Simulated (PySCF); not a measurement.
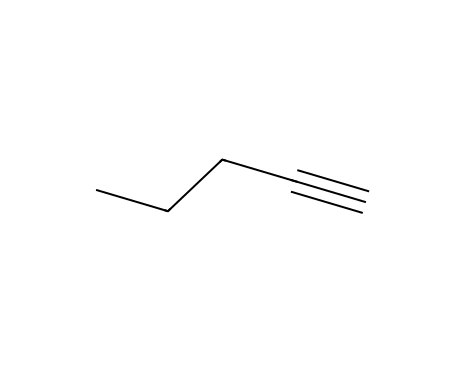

The drawing above gives the connectivity. Computed geometry: PBE0-D3(BJ)/def2-SVP optimisation. No frequency run is at hand to confirm it as a minimum.

Describe the 3D structure.

The molecule is C5H8. As SMILES it reads `C#CCCC`. It has no ring. Among its groups: alkyne. This geometry has Cs symmetry. Coordination: 2 C linear; 3 C tetrahedral.

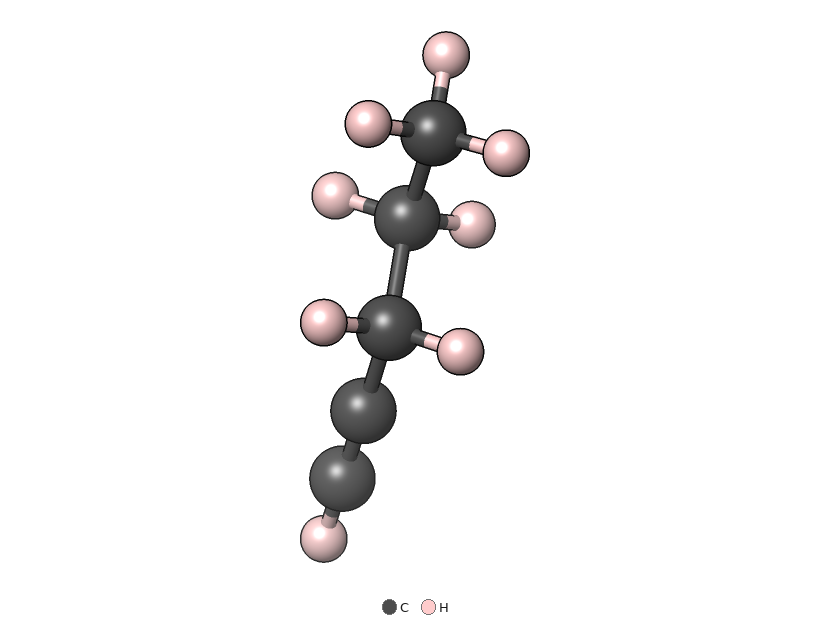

The PBE0-D3(BJ)/def2-SVP geometry optimisation behind this (13 atoms in its input) took 14 s of wall time on one thread (processor not recorded).
